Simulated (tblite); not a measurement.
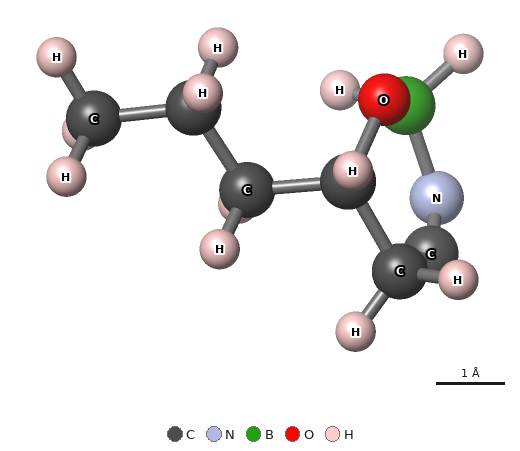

**Figure 1.** The structure as given in the input (ball-and-stick view, seen at a tilt). Bond lengths as drawn: B–H 1.18 to 1.20 Å, B–N 1.47 Å, B–O 1.54 Å, C–C 1.41 to 1.58 Å, C–H 1.10 to 1.12 Å, C–N 1.13 Å and C–O 1.48 Å.

Run report: C6H12BNO, geometry relaxation (part 1 of 4)

System: C6H12BNO.
Method: GFN2-xTB geometry optimisation, gas phase (tblite 0.8.0).

It belongs to a series of runs on one base structure; here: ring closed by a new C-C bond.

## Input file
```
{"job": {"kind": "relax", "xc": "GFN2-xTB", "basis": "xTB"}, "charge": 0, "multiplicity": 1}
C     -1.953700    -2.965800     0.744700
C     -0.662900    -2.166900     0.762900
C     -0.893500    -0.693800     0.456500
C      0.412000     0.126300     0.418600
C      0.146200     1.613400    -0.027800
C      0.015100     2.243200     1.227600
N      0.153700     2.067700     2.338600
B      0.639500     0.791300     2.889400
O      1.139400    -0.044200     1.692600
H     -1.760100    -4.028900     0.987700
H     -2.429700    -2.909600    -0.263700
H     -2.676200    -2.564900     1.501500
H      0.036600    -2.604500     0.036100
H     -0.199300    -2.272200     1.779200
H     -1.597100    -0.248200     1.210600
H     -1.395800    -0.614300    -0.530400
H      1.047500    -0.332100    -0.362500
H     -0.779200     1.725200    -0.638600
H      1.028300     2.030800    -0.563800
H     -0.251800     0.216600     3.440500
H      1.526000     0.988100     3.649500
```

The first line tells a small driver script what to run in tblite; the rest is the geometry in Å.

Run as:
```bash
OMP_NUM_THREADS=1 python <driver script> task.json out
```

## Log
```
step      E/eV     max force
  0    -738.74053    3.877
  1    -738.90017    7.257
  2    -739.26010    1.136
  3    -739.32158    0.939
  4    -739.35467    0.523
  5    -739.39233    0.453
  6    -739.41387    0.435
  7    -739.44411    0.577
  8    -739.46261    0.524
  9    -739.48128    0.477
 10    -739.51624    0.614
 11    -739.55544    1.776
 12    -739.61764    0.766
 13    -739.71519    0.676
 14    -739.81514    1.851
 15    -739.83346    1.872
 16    -739.89146    0.630
 17    -739.92672    1.025
 18    -739.96279    0.975
 19    -739.97929    0.607
 20    -739.99256    0.281
 21    -740.00452    0.244
 22    -740.01460    0.319
 23    -740.02032    0.573
 24    -740.02649    0.789
 25    -740.03270    0.376
 26    -740.04033    0.259
 27    -740.04329    0.262
 28    -740.04795    0.150
 29    -740.05068    0.104
 30    -740.05244    0.163
 31    -740.05369    0.193
 32    -740.05538    0.191
 33    -740.05739    0.137
 34    -740.05955    0.101
 35    -740.06139    0.098
 36    -740.06290    0.122
 37    -740.06414    0.126
 38    -740.06524    0.115
 39    -740.06627    0.105
 40    -740.06728    0.105
 41    -740.06838    0.109
 42    -740.06975    0.111
 43    -740.07147    0.140
 44    -740.07336    0.146
 45    -740.07511    0.106
 46    -740.07670    0.085
 47    -740.07823    0.099
 48    -740.07991    0.102
 49    -740.08167    0.107
 50    -740.08313    0.077
 51    -740.08426    0.073
 52    -740.08537    0.071
 53    -740.08678    0.133
 54    -740.08825    0.192
 55    -740.08961    0.136
 56    -740.09094    0.083
 57    -740.09216    0.093
 58    -740.09311    0.108
 59    -740.09491    0.096
 60    -740.09632    0.091
 61    -740.09775    0.093
 62    -740.09915    0.149
 63    -740.10052    0.131
 64    -740.10183    0.065
 65    -740.10292    0.119
 66    -740.10401    0.091
 67    -740.10513    0.078
 68    -740.10647    0.071
 69    -740.10743    0.096
 70    -740.10824    0.119
 71    -740.10908    0.097
 72    -740.10993    0.120
 73    -740.11075    0.061
 74    -740.11144    0.067
 75    -740.11227    0.067
 76    -740.11343    0.083
 77    -740.11457    0.067
 78    -740.11540    0.077
 79    -740.11607    0.056
 80    -740.11670    0.112
 81    -740.11743    0.061
 82    -740.11806    0.059
 83    -740.11855    0.044
 84    -740.11899    0.043
 85    -740.11937    0.049
 86    -740.11962    0.055
 87    -740.11985    0.043
 88    -740.12013    0.038
 89    -740.12045    0.042
 90    -740.12069    0.030
 91    -740.12081    0.025
 92    -740.12087    0.019
 93    -740.12094    0.018
 94    -740.12100    0.019
 95    -740.12106    0.015
 96    -740.12110    0.014
 97    -740.12115    0.018
 98    -740.12120    0.017
 99    -740.12125    0.015
100    -740.12129    0.014
101    -740.12132    0.017
102    -740.12138    0.023
103    -740.12145    0.028
104    -740.12152    0.026
105    -740.12159    0.021
106    -740.12164    0.019
107    -740.12170    0.017
108    -740.12175    0.018
109    -740.12180    0.015
110    -740.12183    0.013
111    -740.12186    0.013
112    -740.12188    0.014
113    -740.12192    0.016
114    -740.12196    0.022
115    -740.12201    0.023
116    -740.12206    0.022
117    -740.12214    0.025
118    -740.12224    0.030
119    -740.12238    0.030
120    -740.12253    0.037
121    -740.12268    0.035
122    -740.12283    0.033
123    -740.12297    0.034
124    -740.12309    0.024
125    -740.12316    0.016
126    -740.12321    0.022
127    -740.12323    0.016
128    -740.12326    0.013
129    -740.12329    0.010
```

## Trajectory as extended XYZ (Å, eV, eV/Å), 39 of the 130 frames kept, from step=0 to step=129
```
21
Properties=species:S:1:pos:R:3:forces:R:3 step=0 energy=-738.74053
C    -1.9537   -2.9658    0.7447   -0.8610  -0.1360   0.0070
C    -0.6629   -2.1669    0.7629    0.5430  -0.3100   0.8370
C    -0.8935   -0.6938    0.4565   -0.8390   0.7360  -0.0070
C     0.4120    0.1263    0.4186    0.9560  -1.7200   2.0830
C     0.1462    1.6134   -0.0278   -0.1620   0.9730  -0.8460
C     0.0151    2.2432    1.2276   -0.3520   0.3630  -3.8440
N     0.1537    2.0677    2.3386   -0.1120   0.6870   3.5720
B     0.6395    0.7913    2.8894    0.7770  -2.3560   0.9540
O     1.1394   -0.0442    1.6926   -1.3630   1.6430  -2.1960
H    -1.7601   -4.0289    0.9877   -0.1300   0.6330  -0.1830
H    -2.4297   -2.9096   -0.2637    0.2790  -0.0940   0.7840
H    -2.6762   -2.5649    1.5015    0.5810  -0.3510  -0.6860
H     0.0366   -2.6045    0.0361   -0.1000   0.2050   0.1420
H    -0.1993   -2.2722    1.7792   -0.2480   0.2220  -0.8290
H    -1.5971   -0.2482    1.2106    0.6220  -0.3880  -0.4880
H    -1.3958   -0.6143   -0.5304    0.2300   0.0040   0.3400
H     1.0475   -0.3321   -0.3625    0.0770   0.2130   0.3350
H    -0.7792    1.7252   -0.6386    0.7180  -0.3390   0.1740
H     1.0283    2.0308   -0.5638   -0.5640  -0.2670   0.1310
H    -0.2518    0.2166    3.4405   -0.2810   0.3020  -0.0980
H     1.5260    0.9881    3.6495    0.2290  -0.0220  -0.1810
21
Properties=species:S:1:pos:R:3:forces:R:3 step=3 energy=-739.32158
C    -1.9646   -2.9676    0.7462    0.0770   0.0760  -0.0070
C    -0.6636   -2.1705    0.7743   -0.0510   0.0150   0.0210
C    -0.9070   -0.6854    0.4583   -0.0470  -0.1890   0.0450
C     0.4275    0.0738    0.4708   -0.1660   0.0640  -0.0060
C     0.1428    1.6406   -0.0418   -0.0710   0.0080   0.0700
C     0.0140    2.2434    1.2116   -0.1050   0.0200  -0.6830
N     0.1379    2.1057    2.3546   -0.0490   0.2780   0.8960
B     0.6606    0.7156    2.9061    0.0900  -0.5160  -0.2410
O     1.1072    0.0135    1.6385    0.1520   0.4970   0.1430
H    -1.7659   -4.0102    0.9817   -0.0380   0.0010  -0.0220
H    -2.4230   -2.9124   -0.2413   -0.0130  -0.0210   0.0850
H    -2.6625   -2.5744    1.4828   -0.0180  -0.0250  -0.0500
H     0.0330   -2.5961    0.0422   -0.0610   0.1280   0.0640
H    -0.2025   -2.2645    1.7618   -0.0150   0.1140  -0.1080
H    -1.5821   -0.2572    1.2012    0.0420  -0.0240   0.0480
H    -1.3882   -0.6126   -0.5223    0.1070   0.0690   0.0230
H     1.0525   -0.3256   -0.3477    0.1400  -0.0010   0.2460
H    -0.7615    1.7106   -0.6422    0.1290  -0.2090  -0.1570
H     1.0160    2.0237   -0.5679   -0.0510  -0.0460  -0.1420
H    -0.2672    0.2230    3.4393   -0.3220  -0.0310  -0.0070
H     1.5412    0.9837    3.6430    0.2690  -0.2080  -0.2170
21
Properties=species:S:1:pos:R:3:forces:R:3 step=7 energy=-739.44411
C    -1.9627   -2.9660    0.7489   -0.0240  -0.0170   0.0030
C    -0.6687   -2.1679    0.7775   -0.0050   0.0850  -0.0460
C    -0.9086   -0.6917    0.4692    0.1610   0.1910   0.0220
C     0.4167    0.0899    0.4773    0.1320   0.0720  -0.0540
C     0.1371    1.6290   -0.0331   -0.0020  -0.0790   0.1240
C    -0.0016    2.2490    1.2263   -0.0910   0.0700   0.2010
N     0.1034    2.1946    2.3846   -0.1850   0.3210  -0.4420
B     0.6789    0.6165    2.8896   -0.0410   0.0910   0.0950
O     1.1314    0.0946    1.6427   -0.0080  -0.2720  -0.0180
H    -1.7718   -4.0099    0.9780    0.0190  -0.0450   0.0300
H    -2.4268   -2.9147   -0.2318   -0.0140   0.0190  -0.0810
H    -2.6675   -2.5771    1.4766   -0.0430   0.0200   0.0750
H     0.0283   -2.5753    0.0459    0.0640  -0.0490  -0.0820
H    -0.2008   -2.2430    1.7543    0.0540  -0.0370   0.1680
H    -1.5779   -0.2641    1.2134   -0.0730   0.0250   0.0540
H    -1.3684   -0.5999   -0.5184   -0.0060   0.0270   0.0340
H     1.0795   -0.3280   -0.2943    0.0180  -0.0610  -0.0230
H    -0.7415    1.6663   -0.6752   -0.0160  -0.0580   0.0980
H     0.9997    2.0097   -0.5892   -0.0580  -0.0440   0.1630
H    -0.3187    0.2206    3.4206    0.1430   0.0120  -0.2720
H     1.5849    0.9244    3.5862   -0.0230  -0.2710  -0.0490
21
Properties=species:S:1:pos:R:3:forces:R:3 step=10 energy=-739.51624
C    -1.9682   -2.9651    0.7518    0.1700   0.1420  -0.0060
C    -0.6637   -2.1543    0.7820   -0.0400  -0.0450   0.0160
C    -0.8914   -0.6659    0.4851   -0.1060  -0.3440   0.0130
C     0.4312    0.1176    0.4766   -0.1350  -0.4610  -0.0260
C     0.1298    1.6012   -0.0111   -0.0070   0.1050  -0.0270
C    -0.0410    2.2728    1.2320   -0.0070  -0.0110  -0.0150
N     0.0344    2.3512    2.3827   -0.2360   0.4790  -0.3040
B     0.6962    0.5277    2.8829    0.1940  -0.1860  -0.1510
O     1.1545    0.1267    1.6479   -0.0680  -0.0930   0.0150
H    -1.7733   -4.0151    0.9798    0.0070   0.1900  -0.0110
H    -2.4325   -2.9133   -0.2353    0.0810   0.0240   0.1060
H    -2.6787   -2.5772    1.4828    0.0970  -0.0430  -0.0570
H     0.0324   -2.5612    0.0374   -0.0860   0.0250   0.1460
H    -0.1937   -2.2283    1.7682   -0.0570  -0.1050  -0.1240
H    -1.5823   -0.2659    1.2326    0.1360   0.1120  -0.0930
H    -1.3483   -0.5797   -0.5059   -0.0320   0.0580   0.0770
H     1.1113   -0.3430   -0.2485   -0.0550  -0.0140  -0.3240
H    -0.7252    1.6093   -0.6862   -0.1550   0.0300   0.2180
H     0.9743    1.9892   -0.5767    0.2140   0.1520   0.1500
H    -0.3472    0.2205    3.3478    0.0500   0.0140  -0.1110
H     1.6260    0.8098    3.5235    0.0340  -0.0280   0.5070
21
Properties=species:S:1:pos:R:3:forces:R:3 step=14 energy=-739.81514
C    -1.9520   -2.9344    0.7580   -0.2350  -0.2370   0.0500
C    -0.6568   -2.1417    0.8002   -0.0440  -0.2640   0.0670
C    -0.8730   -0.6723    0.5182   -0.1120   0.0840  -0.1430
C     0.4505    0.0774    0.4611    0.0730   0.3680  -0.0020
C     0.1202    1.5527    0.0411    0.2110  -0.2230  -0.1670
C    -0.1412    2.3410    1.2070    0.1120   0.5520   1.7630
N    -0.2018    2.8354    2.2530   -0.1260  -0.4750  -1.7110
B     0.7791    0.3289    2.8658    0.0660  -0.2040   0.1310
O     1.1975    0.0980    1.6359    0.5700   0.0790  -0.3410
H    -1.7653   -3.9782    0.9860    0.1030  -0.1410   0.0000
H    -2.4183   -2.8958   -0.2253    0.0610   0.1150  -0.0020
H    -2.6746   -2.5820    1.4907    0.0550   0.1740  -0.0010
H     0.0294   -2.5389    0.0488    0.0540  -0.0810   0.0520
H    -0.1894   -2.2406    1.7834   -0.0020  -0.0710  -0.0540
H    -1.5550   -0.2320    1.2507    0.2100   0.0020   0.0660
H    -1.3275   -0.5256   -0.4581   -0.2370  -0.2690  -0.2290
H     1.1458   -0.3854   -0.2703   -0.4780   0.1690  -0.0840
H    -0.7427    1.5088   -0.6197   -0.0090   0.2960  -0.1260
H     0.9759    1.9917   -0.4715    0.0260   0.0880  -0.1060
H    -0.3580    0.2311    3.1326   -0.0090   0.0930   0.4620
H     1.7020    0.5190    3.5616   -0.2900  -0.0540   0.3770
21
Properties=species:S:1:pos:R:3:forces:R:3 step=17 energy=-739.92672
C    -1.9577   -2.9413    0.7611    0.0100  -0.0770   0.0280
C    -0.6609   -2.1538    0.8037    0.0180   0.0580  -0.0510
C    -0.8772   -0.6780    0.5119    0.1080   0.0550  -0.0360
C     0.4509    0.0785    0.4524    0.0130   0.2100   0.0690
C     0.1304    1.5437    0.0401    0.0010   0.1900   0.0850
C    -0.1385    2.3455    1.2078    0.0860   0.2190   0.8990
N    -0.2421    2.8950    2.2140   -0.0800  -0.2680  -0.9860
B     0.8029    0.2949    2.8645   -0.1420  -0.0920  -0.0330
O     1.2282    0.0911    1.6219    0.1450   0.0680  -0.0070
H    -1.7575   -3.9800    0.9872   -0.0120  -0.2230   0.0130
H    -2.4104   -2.8854   -0.2233   -0.0490   0.0290  -0.0800
H    -2.6681   -2.5719    1.4918   -0.0560   0.1050   0.0660
H     0.0313   -2.5458    0.0568    0.0400  -0.1200  -0.0100
H    -0.1902   -2.2541    1.7816    0.0060  -0.0300   0.0600
H    -1.5350   -0.2235    1.2527    0.0420  -0.0320   0.0980
H    -1.3449   -0.5389   -0.4646   -0.1080  -0.2400  -0.0540
H     1.1126   -0.3802   -0.2990   -0.1940   0.0490  -0.1270
H    -0.7494    1.5255   -0.6070    0.1640   0.2340  -0.1220
H     0.9863    2.0035   -0.4587   -0.0430  -0.0250  -0.1410
H    -0.3507    0.2403    3.1380    0.2870   0.0280   0.2490
H     1.6848    0.4917    3.6163   -0.2350  -0.1390   0.0820
21
Properties=species:S:1:pos:R:3:forces:R:3 step=20 energy=-739.99256
C    -1.9598   -2.9506    0.7653    0.0730   0.0650  -0.0120
C    -0.6581   -2.1585    0.8043    0.0620  -0.0330   0.0300
C    -0.8721   -0.6777    0.5077    0.0070  -0.0680   0.0930
C     0.4527    0.0922    0.4454   -0.0370  -0.0440  -0.0390
C     0.1398    1.5544    0.0460    0.0150   0.1130   0.0150
C    -0.1295    2.3489    1.2144   -0.0300   0.1690   0.2230
N    -0.2925    2.9613    2.1674   -0.0530  -0.0280  -0.2340
B     0.8208    0.2508    2.8587   -0.0930   0.1610   0.0590
O     1.2563    0.0951    1.6114   -0.1790  -0.0570  -0.0870
H    -1.7561   -3.9979    0.9887   -0.1260   0.1020  -0.0310
H    -2.4083   -2.8761   -0.2251   -0.0240  -0.0730   0.0780
H    -2.6654   -2.5570    1.4966    0.0460  -0.0870  -0.0490
H     0.0360   -2.5640    0.0630   -0.0090  -0.0350   0.0060
H    -0.1913   -2.2681    1.7851   -0.0020   0.0300   0.0160
H    -1.5136   -0.2212    1.2627   -0.0450  -0.0730   0.0230
H    -1.3661   -0.5730   -0.4675    0.0830  -0.0450   0.1510
H     1.0688   -0.3710   -0.3377    0.0910   0.0580  -0.0190
H    -0.7363    1.5631   -0.6067    0.0990   0.1340  -0.0790
H     0.9919    2.0107   -0.4603    0.0360   0.0030  -0.0840
H    -0.3198    0.2496    3.1611    0.0470  -0.0970   0.0380
H     1.6476    0.4463    3.6684    0.0390  -0.1950  -0.0980
21
Properties=species:S:1:pos:R:3:forces:R:3 step=24 energy=-740.02649
C    -1.9499   -2.9426    0.7672   -0.0580  -0.0560   0.0270
C    -0.6409   -2.1652    0.8155   -0.0520  -0.0270   0.0200
C    -0.8596   -0.6835    0.5302   -0.0520  -0.0390  -0.0750
C     0.4499    0.1027    0.4370   -0.0510   0.0630   0.0630
C     0.1461    1.5787    0.0634    0.0210  -0.0490  -0.0950
C    -0.1496    2.3965    1.2186    0.1300  -0.3610  -0.6890
N    -0.3733    3.0771    2.1038   -0.1140   0.2680   0.4020
B     0.8230    0.2213    2.8491    0.0290  -0.0420  -0.0360
O     1.2485    0.0852    1.5978    0.1370  -0.0100   0.1200
H    -1.7810   -3.9911    0.9854    0.0780  -0.1090   0.0380
H    -2.4127   -2.8822   -0.2141    0.0300   0.0800  -0.0800
H    -2.6581   -2.5634    1.4960   -0.0350   0.0950   0.0840
H     0.0416   -2.5790    0.0677    0.0450   0.0320   0.0750
H    -0.1859   -2.2704    1.8007    0.0610  -0.0730   0.0090
H    -1.5093   -0.2374    1.2846    0.0350  -0.0500   0.0360
H    -1.3589   -0.5956   -0.4334   -0.1060   0.0490  -0.1380
H     1.0704   -0.3531   -0.3541   -0.0560   0.1290   0.0520
H    -0.7033    1.6011   -0.6216   -0.0940   0.0790   0.0040
H     0.9990    2.0128   -0.4624    0.1110   0.0870   0.1260
H    -0.3071    0.2328    3.1536   -0.1800   0.0050   0.0940
H     1.6558    0.3124    3.6642    0.1200  -0.0720  -0.0390
```

The GFN2-xTB geometry optimisation behind this (21 atoms in its input) took 0.99 s of wall time on one thread of Arm Neoverse V1, with a peak memory of 0.18 GiB. The host was shared, so the time is rough.
